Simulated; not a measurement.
# Cu3B4: a trial structure relaxed, part 2 of 3

Aim: relax a trial structure of Cu3B4 and see where it ends.

DFT PBE, scalar-relativistic, plane waves, PAW. Earlier steps stand in the parts before.

## Step 3: Rough relaxation on the coarse mesh

The input, input.yaml:

```yaml
crystal:
  lattice:
    - [2.48555764, 1.43503737, 3.21662542]
    - [-2.48555764, 1.43503737, 3.21662542]
    - [0.0, -2.87007475, 3.21662542]
  atoms:
    - { symbol: Cu, position: [0.50986032, 0.96999678, 0.50986032] }
    - { symbol: Cu, position: [0.50986032, 0.50986032, 0.96999678] }
    - { symbol: Cu, position: [0.96999678, 0.50986032, 0.50986032] }
    - { symbol: B, position: [0.17795791, 0.85103366, 0.17795791] }
    - { symbol: B, position: [0.17795791, 0.17795791, 0.85103366] }
    - { symbol: B, position: [0.85103366, 0.17795791, 0.17795791] }
    - { symbol: B, position: [0.58710328, 0.58710328, 0.58710328] }
basis:
  ecutwfc: 420
kpoints:
  mp_grid: { grid: [6, 6, 6] }
hamiltonian:
  xc: pbe
scf:
  occupations: { method: gaussian, width: 0.1 }
  lower_state_search: "off"
output:
  forces: true
  stress: true
  eigenvalues: true
relax:
  adjacent_minimum: "off"
  f_tol: 0.04
  max_steps: 70
  cell: { stress_tol: 0.4 }
```

Started as:

```sh
dft run input.yaml --threads 1 --pin off --max-ram 2560MiB --backend cpu --events-out ev --progress --plain --runs-dir out
```

Standard output:

```text
Warning: RAYON_NUM_THREADS=1 ignored (pool sized by the plan → 1); use --threads N
Engine: dft, x86_64-unknown-linux-gnu
Pseudopotentials: kind: paw
Pseudopotential: Cu, paw, valence charge 19, recommended cutoff 420 eV (normal), Cu.paw
Pseudopotential: B, paw, valence charge 3, recommended cutoff 420 eV (normal), B.paw
Functional definition: PBE
  parameter kappa = 0.804
  parameter beta = 0.06672455060314922
  exchange = pbe_x(kappa = kappa, mu = beta*pi^2/3)
  correlation = pbe_c(beta = beta)
Crystal: 7 atoms, lattice volume = 68.840 Å³
Basis set: ecut = 420 eV, 1313 PW (Γ), exchange–correlation on 60×60×60 points (8 copies of the dense FFT grid, shifted against one another)
Bands: 42, of which v1, the nominal top of the filled ones, is band 35 counted from 1 (34 counted from 0)
Symmetry: 6 space group operations
Space group: R3m (ITA 160), of the structure as read, at distance tolerance 4.1e-5 Å
k-points: 32 of 216 (time reversal used)
Non-local potential: Cu, projectors of the file, l = 0: 3, l = 1: 2, l = 2: 3, l = 3: 1
Non-local potential: B, projectors of the file, l = 0: 2, l = 1: 2, l = 2: 1
PAW form: soft (Blöchl's): semilocal exchange-correlation on the pseudo side does not see the compensation charge
PAW one-centre angular grid: Cu, 590 points (default); XC on 64 Gauss nodes
PAW one-centre angular grid: B, 110 points (default); XC on 64 Gauss nodes
Initial density: superposition of atomic densities (neutral atoms: chi_scale 0, normalization atom), corrected by the library's trained network
Initial wavefunctions: pseudopotential atomic-orbital guess
Functional: x = pbe(κ = 0.804, μ = 0.2195149727645171), c = pbe(β = 0.06672455060314922)
SCF iter   1: F=—  HF=-20485.485958 eV  |F-HF|=—  |Δ(HF+E_count)|=         —  Δρ=1.13e-2  dr2=1.52e-1  ethr=1.77e-3  ⟨swp⟩=6.2  Hψ=5319  notcnv=0
preconditioner: auto → LDOS  [metal: Δε(μ)=0.033 eV  Ē_g=9.382 eV  σ=0.100 eV  W_gap=0.18  n_scr=20 (ndim 8)  ℏωp=30.0 eV  f_vac=0.047  D(μ)=2.48/eV (n_scr^D=20)  β→1.0]
SCF iter   2: F=—  HF=-20485.453745 eV  |F-HF|=—  |Δ(HF+E_count)|=   3.22e-2  Δρ=4.06e-3  dr2=1.19e-2  ethr=2.20e-4  ⟨swp⟩=2.0  Hψ=2482  notcnv=0  defer=52
SCF iter   3: F=—  HF=-20485.452172 eV  |F-HF|=—  |Δ(HF+E_count)|=   1.57e-3  Δρ=3.01e-3  dr2=4.25e-3  ethr=1.73e-5  ⟨swp⟩=2.0  Hψ=2022  notcnv=0  defer=52
SCF iter   4: F=—  HF=-20485.451138 eV  |F-HF|=—  |Δ(HF+E_count)|=   1.03e-3  Δρ=1.15e-3  dr2=6.71e-4  ethr=6.16e-6  ⟨swp⟩=2.0  Hψ=1982  notcnv=0  defer=52
SCF iter   5: F=—  HF=-20485.450992 eV  |F-HF|=—  |Δ(HF+E_count)|=   1.46e-4  Δρ=2.13e-4  dr2=3.16e-5  ethr=9.73e-7  ⟨swp⟩=2.0  Hψ=1896  notcnv=0  defer=52
SCF iter   6: F=—  HF=-20485.450983 eV  |F-HF|=—  |Δ(HF+E_count)|=   8.64e-6  Δρ=5.66e-5  dr2=2.48e-6  ethr=4.58e-8  ⟨swp⟩=2.0  Hψ=1963  notcnv=0  defer=52
SCF iter   7: F=-20485.450984 eV  HF=-20485.450984 eV  |F-HF|=5.00e-8  |Δ(HF+E_count)|=   6.93e-7  Δρ=1.31e-5  dr2=8.56e-8  ethr=1.45e-10  ⟨swp⟩=8.1  Hψ=6388  notcnv=0
SCF 1 converged in 7 iterations: F = -20485.450984 eV  dr2 = 8.56e-8
relax step   1: F+E_penalty+E_count = -20485.45098413 eV  Δ(F+E_penalty+E_count) = +0.000e0 eV  max|allowed force component| = 1.845e1 eV/Å  Δτ_max = 0.0000 Å  P = +66.543 GPa  Ω = 68.840 Å³  (7 SCF iters, dr2 threshold 1.00e-7 eV, accepted)
Crystal: 7 atoms, lattice volume = 71.035 Å³
Basis set: ecut = 420 eV, 1391 PW (Γ), exchange–correlation on 60×60×60 points (8 copies of the dense FFT grid, shifted against one another)
Initial density: handed on by an earlier stage of this run
Initial wavefunctions: those handed on with the density
iter 1 solved again at ethr=6.55e-4 eV; its pass at ethr=3.10e-3 eV (dr2=4.52e-1 eV) is discarded
SCF iter   1: F=—  HF=-20489.473044 eV  |F-HF|=—  |Δ(HF+E_count)|=         —  Δρ=2.89e-2  dr2=4.56e-1  ethr=6.55e-4  ⟨swp⟩=1.1  Hψ=6005  notcnv=0
preconditioner: auto → LDOS  [metal: Δε(μ)=0.031 eV  Ē_g=8.951 eV  σ=0.100 eV  W_gap=0.17  n_scr=20 (ndim 8)  ℏωp=29.6 eV  f_vac=0.049  D(μ)=2.00/eV (n_scr^D=14)  β→1.0]
SCF iter   2: F=—  HF=-20489.505636 eV  |F-HF|=—  |Δ(HF+E_count)|=   3.26e-2  Δρ=3.90e-2  dr2=6.25e-1  ethr=6.55e-4  ⟨swp⟩=3.0  Hψ=2762  notcnv=0
SCF iter   3: F=—  HF=-20489.364265 eV  |F-HF|=—  |Δ(HF+E_count)|=   1.41e-1  Δρ=7.33e-3  dr2=2.53e-2  ethr=6.55e-4  ⟨swp⟩=2.0  Hψ=2469  notcnv=0  defer=57
SCF iter   4: F=—  HF=-20489.358960 eV  |F-HF|=—  |Δ(HF+E_count)|=   5.30e-3  Δρ=1.05e-3  dr2=5.24e-4  ethr=3.67e-5  ⟨swp⟩=2.0  Hψ=1996  notcnv=0  defer=57
SCF iter   5: F=—  HF=-20489.359198 eV  |F-HF|=—  |Δ(HF+E_count)|=   2.38e-4  Δρ=8.86e-4  dr2=3.63e-4  ethr=7.60e-7  ⟨swp⟩=2.0  Hψ=2012  notcnv=0  defer=57
SCF iter   6: F=—  HF=-20489.359185 eV  |F-HF|=—  |Δ(HF+E_count)|=   1.39e-5  Δρ=5.54e-4  dr2=1.32e-4  ethr=5.25e-7  ⟨swp⟩=1.8  Hψ=1746  notcnv=0  defer=57
SCF iter   7: F=—  HF=-20489.359162 eV  |F-HF|=—  |Δ(HF+E_count)|=   2.24e-5  Δρ=1.01e-4  dr2=5.21e-6  ethr=1.92e-7  ⟨swp⟩=2.2  Hψ=1776  notcnv=0  defer=57
SCF iter   8: F=-20489.359162 eV  HF=-20489.359162 eV  |F-HF|=1.08e-8  |Δ(HF+E_count)|=   5.74e-7  Δρ=6.90e-6  dr2=2.56e-8  ethr=1.01e-9  ⟨swp⟩=8.0  Hψ=6244  notcnv=0
the search or the solves at the SCF's close seem to have found levels that the self-consistency loop had missed (the run counts 1). By its estimate they hold under 1e-12 electrons; where the run keeps them, the occupations were computed again with them
SCF 2 converged in 8 iterations: F = -20489.359162 eV  dr2 = 2.56e-8
relax step   2: F+E_penalty+E_count = -20489.35916157 eV  Δ(F+E_penalty+E_count) = -3.908e0 eV  max|allowed force component| = 1.324e1 eV/Å  Δτ_max = 0.1171 Å  P = +38.513 GPa  Ω = 71.035 Å³  energy of the carried Pulay correction = -3.027e-3 eV  (8 SCF iters, dr2 threshold 7.00e-7 eV, accepted)
Crystal: 7 atoms, lattice volume = 73.309 Å³
Basis set: ecut = 420 eV, 1433 PW (Γ), exchange–correlation on 60×60×60 points (8 copies of the dense FFT grid, shifted against one another)
iter 1 solved again at ethr=9.12e-4 eV; its pass at ethr=3.10e-3 eV (dr2=6.29e-1 eV) is discarded
SCF iter   1: F=—  HF=-20492.978628 eV  |F-HF|=—  |Δ(HF+E_count)|=         —  Δρ=3.43e-2  dr2=6.35e-1  ethr=9.12e-4  ⟨swp⟩=1.1  Hψ=6012  notcnv=0
preconditioner: auto → LDOS  [metal: Δε(μ)=0.015 eV  Ē_g=8.517 eV  σ=0.100 eV  W_gap=0.08  n_scr=20 (ndim 8)  ℏωp=29.1 eV  f_vac=0.057  D(μ)=2.29/eV (n_scr^D=14)  β→1.0]
SCF iter   2: F=—  HF=-20492.993333 eV  |F-HF|=—  |Δ(HF+E_count)|=   1.47e-2  Δρ=4.15e-2  dr2=7.41e-1  ethr=9.12e-4  ⟨swp⟩=3.0  Hψ=2775  notcnv=0
SCF iter   3: F=—  HF=-20492.836594 eV  |F-HF|=—  |Δ(HF+E_count)|=   1.57e-1  Δρ=1.54e-2  dr2=1.05e-1  ethr=9.12e-4  ⟨swp⟩=2.7  Hψ=2480  notcnv=0  defer=57
SCF iter   4: F=—  HF=-20492.814297 eV  |F-HF|=—  |Δ(HF+E_count)|=   2.23e-2  Δρ=3.19e-3  dr2=5.18e-3  ethr=1.52e-4  ⟨swp⟩=2.0  Hψ=2005  notcnv=0  defer=57
SCF iter   5: F=—  HF=-20492.813456 eV  |F-HF|=—  |Δ(HF+E_count)|=   8.41e-4  Δρ=3.97e-4  dr2=7.79e-5  ethr=7.50e-6  ⟨swp⟩=2.0  Hψ=1959  notcnv=0  defer=57
SCF iter   6: F=—  HF=-20492.813496 eV  |F-HF|=—  |Δ(HF+E_count)|=   4.02e-5  Δρ=3.09e-4  dr2=4.15e-5  ethr=1.13e-7  ⟨swp⟩=2.1  Hψ=2061  notcnv=0  defer=57
SCF iter   7: F=—  HF=-20492.813493 eV  |F-HF|=—  |Δ(HF+E_count)|=   3.30e-6  Δρ=6.72e-5  dr2=2.59e-6  ethr=6.01e-8  ⟨swp⟩=2.5  Hψ=1867  notcnv=0  defer=57
SCF iter   8: F=-20492.813492 eV  HF=-20492.813493 eV  |F-HF|=2.65e-8  |Δ(HF+E_count)|=   1.88e-7  Δρ=8.38e-6  dr2=4.31e-8  ethr=1.01e-9  ⟨swp⟩=8.8  Hψ=5893  notcnv=0
SCF 3 converged in 8 iterations: F = -20492.813492 eV  dr2 = 4.31e-8
relax step   3: F+E_penalty+E_count = -20492.81349248 eV  Δ(F+E_penalty+E_count) = -3.454e0 eV  max|allowed force component| = 8.087e0 eV/Å  Δτ_max = 0.1945 Å  P = +13.209 GPa  Ω = 73.309 Å³  energy of the carried Pulay correction = -6.063e-3 eV  (8 SCF iters, dr2 threshold 7.00e-7 eV, accepted)
[... 12 lines left out ...]
relax step   4: F+E_penalty+E_count = -20494.48878752 eV  Δ(F+E_penalty+E_count) = -1.675e0 eV  max|allowed force component| = 5.504e0 eV/Å  Δτ_max = 0.1948 Å  P = +2.842 GPa  Ω = 73.572 Å³  energy of the carried Pulay correction = -6.408e-3 eV  (8 SCF iters, dr2 threshold 7.00e-7 eV, accepted)
[... 12 lines left out ...]
relax step   5: F+E_penalty+E_count = -20495.78928299 eV  Δ(F+E_penalty+E_count) = -1.300e0 eV  max|allowed force component| = 3.796e0 eV/Å  Δτ_max = 0.2000 Å  P = -0.127 GPa  Ω = 72.307 Å³  energy of the carried Pulay correction = -4.737e-3 eV  (7 SCF iters, dr2 threshold 7.00e-7 eV, accepted)
[... 13 lines left out ...]
relax step   6: F+E_penalty+E_count = -20496.58472419 eV  Δ(F+E_penalty+E_count) = -7.954e-1 eV  max|allowed force component| = 1.315e0 eV/Å  Δτ_max = 0.1943 Å  P = +0.081 GPa  Ω = 70.788 Å³  energy of the carried Pulay correction = -2.690e-3 eV  (8 SCF iters, dr2 threshold 7.00e-7 eV, accepted)
[... 12 lines left out ...]
relax step   7: F+E_penalty+E_count = -20496.77678407 eV  Δ(F+E_penalty+E_count) = -1.921e-1 eV  max|allowed force component| = 7.635e-2 eV/Å  Δτ_max = 0.0971 Å  P = +1.639 GPa  Ω = 70.263 Å³  energy of the carried Pulay correction = -1.973e-3 eV  (7 SCF iters, dr2 threshold 7.00e-7 eV, accepted)
[... 11 lines left out ...]
relax step   8: F+E_penalty+E_count = -20496.77966674 eV  Δ(F+E_penalty+E_count) = -2.883e-3 eV  max|allowed force component| = 2.389e-2 eV/Å  Δτ_max = 0.0082 Å  P = -0.493 GPa  Ω = 71.125 Å³  energy of the carried Pulay correction = -3.149e-3 eV  (6 SCF iters, dr2 threshold 7.00e-7 eV, accepted)
[... 9 lines left out ...]
relax step   9: F+E_penalty+E_count = -20496.78031192 eV  Δ(F+E_penalty+E_count) = -6.452e-4 eV  max|allowed force component| = 5.527e-3 eV/Å  Δτ_max = 0.0019 Å  P = +0.004 GPa  Ω = 70.921 Å³  energy of the carried Pulay correction = -2.872e-3 eV  (5 SCF iters, dr2 threshold 6.87e-7 eV, accepted)
Initial wavefunctions: pseudopotential atomic-orbital guess (no wavefunctions were taken with the density)
iter 1 solved again at ethr=1.71e-7 eV; its pass at ethr=3.10e-3 eV (dr2=1.18e-4 eV) is discarded
SCF iter   1: F=—  HF=-20496.778743 eV  |F-HF|=—  |Δ(HF+E_count)|=         —  Δρ=1.39e-3  dr2=3.66e-5  ethr=1.71e-7  ⟨swp⟩=3.8  Hψ=8787  notcnv=0
preconditioner: auto → LDOS  [insulator: Δε(μ)=0.127 eV  Ē_g=8.949 eV  σ=0.100 eV  W_gap=0.63  n_scr=20 (ndim 8)  ℏωp=29.6 eV  f_vac=0.063  D(μ)=1.64/eV (n_scr^D=14)  ε∞_Penn≈11.9  β→1.0]
SCF iter   2: F=—  HF=-20496.786767 eV  |F-HF|=—  |Δ(HF+E_count)|=   8.02e-3  Δρ=4.78e-4  dr2=1.00e-4  ethr=5.30e-8  ⟨swp⟩=2.6  Hψ=2890  notcnv=0
SCF iter   3: F=—  HF=-20496.786760 eV  |F-HF|=—  |Δ(HF+E_count)|=   6.46e-6  Δρ=3.36e-4  dr2=4.16e-5  ethr=5.30e-8  ⟨swp⟩=2.0  Hψ=2451  notcnv=0
SCF iter   4: F=—  HF=-20496.786747 eV  |F-HF|=—  |Δ(HF+E_count)|=   1.37e-5  Δρ=9.69e-5  dr2=3.56e-6  ethr=5.30e-8  ⟨swp⟩=2.0  Hψ=1784  notcnv=0
SCF iter   5: F=—  HF=-20496.786741 eV  |F-HF|=—  |Δ(HF+E_count)|=   5.97e-6  Δρ=2.69e-5  dr2=3.12e-7  ethr=5.16e-9  ⟨swp⟩=2.0  Hψ=1815  notcnv=0
SCF iter   6: F=—  HF=-20496.786741 eV  |F-HF|=—  |Δ(HF+E_count)|=   6.26e-8  Δρ=5.11e-6  dr2=1.04e-8  ethr=4.52e-10  ⟨swp⟩=2.0  Hψ=1920  notcnv=0
SCF iter   7: F=-20496.786741 eV  HF=-20496.786741 eV  |F-HF|=2.98e-10  |Δ(HF+E_count)|=   2.10e-9  Δρ=8.82e-7  dr2=3.63e-10  ethr=6.49e-12  ⟨swp⟩=5.3  Hψ=5044  notcnv=0
SCF 10 converged in 7 iterations: F = -20496.786741 eV  dr2 = 3.63e-10
relax step  10: F+E_penalty+E_count = -20496.78674058 eV  Δ(F+E_penalty+E_count) = -6.429e-3 eV  max|allowed force component| = 6.393e-3 eV/Å  Δτ_max = 0.0000 Å  P = +0.089 GPa  Ω = 70.921 Å³  stress off target by 2.87e-1 GPa  SCF on the basis re-selected at this cell (its energy is not comparable with the rows above)  (7 SCF iters)
basis re-selected at this cell: Δ(F+E_penalty+E_count) = -6.429e-3 eV, ΔP = +0.086 GPa vs the last step (what re-selecting the basis moved, of the pressure what is left beyond the Pulay correction that the steps carried, after the strain that the cell walked since its last selection, with what the two solves' SCF thresholds leave and, on support functions, any second-order correction that the steps lacked; it is no measure of the basis error at this ecutwfc). This SCF's stress stands 2.87e-1 GPa from its target on what of the cell is left free (relax.cell.stress_tol is 4.00e-1 GPa) and its largest allowed force component is 6.39e-3 eV/Å (relax.f_tol is 4.00e-2 eV/Å): within both
SCF converged after 7 iterations
Free energy (F): -20496.786741 eV
Harris-Foulkes:  -20496.786741 eV  (|F-HF|=2.98e-10)
Internal energy: -20496.778538 eV  (E = F + TS)
E sigma→0 (E₀):  -20496.782639 eV
Entropy (-TS):   -0.008203 eV (-1.172 meV/atom)
Fermi energy:    11.710831 eV
--- Per-component energies (eV) ---
  E_band       = -1323.982721
  E_kinetic    = 1087.942176
  E_local      = -15932.134470  (includes V_loc(G=0)·N_el)
  E_nonlocal   = 1209.072575
  E_hartree    = 7081.159981
  E_xc         = -396.521340
  E_vxc        = -498.514114  (∫ρ·V_xc dr)
  E_paw        = -5295.656242  (= ΣΔE_a)
  E_vpaw       = -1352.667030  (= ΣTr[D̂ρ^β])
  E_aug_tail   = 0.000838  (compensation charges beyond the density's cutoff)
  E_ewald      = -8250.642056
  E_smearing   = -0.008203  (= −TS)
  E_closure    = -0.000000  (closes the sum)
  Σ components = -20496.786741   (vs F -20496.786741, Δ=0.00e0)
--- Forces (eV/Å), atoms counted from 1 ---
  atom   1  Cu    -0.00298229     0.00172182    -0.00106633
  atom   2  Cu     0.00000000    -0.00344365    -0.00106633
  atom   3  Cu     0.00298229     0.00172182    -0.00106633
  atom   4  B      0.00553616    -0.00319631     0.00019526
  atom   5  B      0.00000000     0.00639261     0.00019526
  atom   6  B     -0.00553616    -0.00319631     0.00019526
  atom   7  B      0.00000000    -0.00000000     0.00260089
  max |Σ_I F_I| component: 1.23e-5 eV/Å
--- Stress (GPa, compression-positive) ---
       -0.009238      -0.000000       0.000000
       -0.000000      -0.009238      -0.000000
        0.000000      -0.000000       0.286973
  P = ⅓ Tr σ = 0.0895 GPa (0.895 kbar)
--- Band table (eV; the first three rows and the last of 32) ---
  k-point 0: bands = ["-101.3522", "-101.3380", "-101.3380", "-58.8843", "-58.8194", "-58.8194", "-58.6903", "-58.6764", "-58.6764", "-58.6172", "-58.6124", "-58.6124", "-0.9619", "3.0814", "5.5675", "5.5675", "6.5647", "6.5761", "6.9788", "6.9788", "7.8738", "7.8738", "8.3075", "8.3877", "8.3877", "8.8427", "8.9859", "9.0522", "9.0522", "9.1737", "9.1737", "9.9830", "11.0062", "11.1223", "11.1223", "12.8056", "12.8056", "14.6115", "16.8562", "17.7399", "17.7399", "19.5210"]
  k-point 1: bands = ["-101.3514", "-101.3388", "-101.3380", "-58.8797", "-58.8221", "-58.8189", "-58.6876", "-58.6754", "-58.6728", "-58.6206", "-58.6182", "-58.6132", "-0.7680", "2.7645", "5.4308", "5.5348", "6.4773", "6.7605", "6.9437", "7.1713", "7.6374", "8.0031", "8.1643", "8.4130", "8.4846", "8.6603", "9.0121", "9.0315", "9.0886", "9.1705", "9.3678", "9.7934", "10.5092", "11.1719", "11.2879", "12.6284", "13.4938", "15.0049", "17.0856", "17.8579", "18.4252", "19.0899"]
  k-point 2: bands = ["-101.3494", "-101.3409", "-101.3380", "-58.8685", "-58.8293", "-58.8178", "-58.6831", "-58.6692", "-58.6628", "-58.6331", "-58.6313", "-58.6137", "-0.2328", "1.9751", "5.2259", "5.4407", "6.5147", "6.8602", "7.0515", "7.3805", "7.5856", "7.8711", "8.2108", "8.3790", "8.4557", "8.5404", "8.8675", "8.9711", "9.0426", "9.1763", "9.4831", "9.5558", "10.4742", "11.2793", "11.3649", "12.4324", "14.1237", "15.9855", "17.1304", "17.6110", "18.6643", "18.8903"]
  k-point 31: bands = ["-101.3522", "-101.3380", "-101.3380", "-58.8847", "-58.8191", "-58.8191", "-58.6905", "-58.6766", "-58.6766", "-58.6172", "-58.6123", "-58.6123", "0.3597", "3.2730", "3.7612", "4.6889", "4.6889", "6.6448", "7.2618", "7.5418", "7.5418", "7.6612", "7.6612", "8.2766", "8.4039", "8.4039", "8.8302", "9.0404", "9.0404", "9.3235", "9.3235", "9.9826", "11.0378", "11.0378", "11.7974", "14.1148", "14.1148", "16.3995", "19.1111", "19.4900", "19.4900", "20.6090"]
--- Relaxed structure (9 steps of the walk, 9 accepted, 1 SCFs on fresh bases) ---
  F+E_penalty+E_count = -20496.78674058 eV   max|allowed force component| = 6.393e-3 eV/Å   (the final SCF, on the basis selected at the relaxed cell)
  cell:  # Å, volume = 70.9212 Å³
    - [2.430053441692403, 1.40299200690989, 3.4669984013135546]
    - [-2.430053441692403, 1.40299200690989, 3.4669984013135546]
    - [-1.1160797426747309e-32, -2.8059840192089656, 3.4669983991327094]
  atoms:
    - { symbol: Cu, position: [0.48658591742683477, 0.9795228673006942, 0.48658591742683477] }
    - { symbol: Cu, position: [0.48658591742683477, 0.48658591742683477, 0.9795228673006944] }
    - { symbol: Cu, position: [0.9795228673006942, 0.48658591742683477, 0.48658591742683477] }
    - { symbol: B, position: [0.2332066763908155, 0.8816184745978849, 0.23320667639081544] }
    - { symbol: B, position: [0.23320667639081535, 0.23320667639081535, 0.8816184745978847] }
    - { symbol: B, position: [0.8816184745978849, 0.2332066763908155, 0.23320667639081544] }
    - { symbol: B, position: [0.4830436504661212, 0.4830436504661212, 0.4830436504661211] }
```

Wall time 3.1 min (1 thread of Intel Xeon at 2.50GHz (Skylake/Cascade Lake), shared host); peak memory 0.39 GiB.

The steps of the relaxation:

```
step  energy from step 1 (eV/cell)  largest force component (eV/Å)  pressure (GPa)  volume (Å³)
   1                        0.0000                         18.4479           66.54        68.84
   2                       -3.9082                         13.2442           38.51        71.04
   3                       -7.3625                          8.0874           13.21        73.31
   4                       -9.0378                          5.5039            2.84        73.57
   5                      -10.3383                          3.7961           -0.13        72.31
   6                      -11.1337                          1.3146            0.08        70.79
   7                      -11.3258                          0.0763            1.64        70.26
   8                      -11.3287                          0.0239           -0.49        71.13
   9                      -11.3293                          0.0055            0.00        70.92
  10                      -11.3358                          0.0064            0.09        70.92
```

Step 1 is the start. Step 10 repeats the geometry before it on a plane-wave basis chosen anew for that cell, so its energy need not be comparable with the rows above.

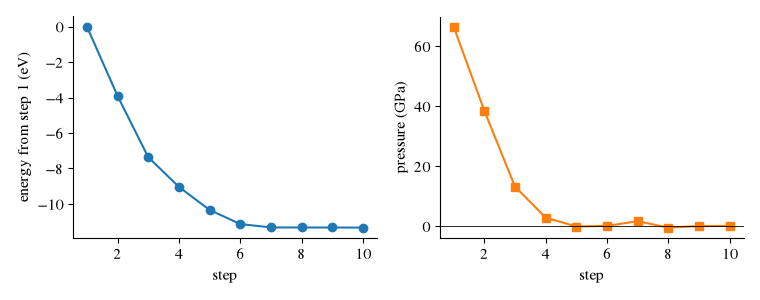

Energy and pressure along the relaxation.

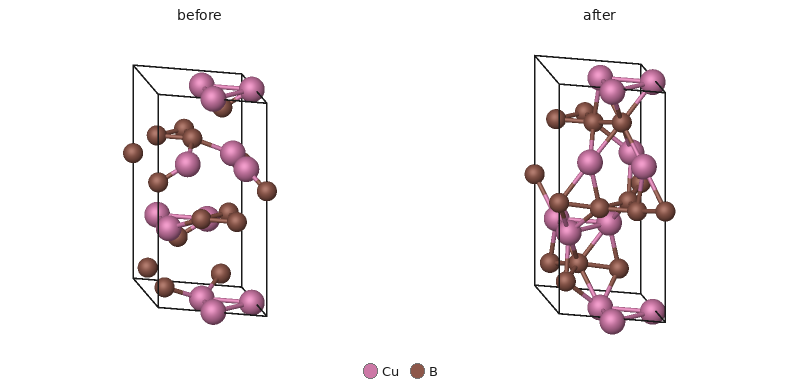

The structure before (left) and after (right) the relaxation, drawn at the same scale.

Lengths and angles in the start's conventional setting:

|  | before | after | change |
| --- | --- | --- | --- |
| a (Å) | 4.971 | 4.860 | -2.2 % |
| b (Å) | 4.971 | 4.860 | -2.2 % |
| c (Å) | 9.650 | 10.401 | +7.8 % |
| volume (Å³/atom) | 9.83 | 10.13 | +3.0 % |
| shortest distance (Å) | 1.511 | 1.709 | +13.1 % |
| space group (0.01 Å) | R3m | R3m | same |

The run keeps the 6 symmetry operations of the start, so it could not have lowered the symmetry.

(Continued in part 3 of 3.)
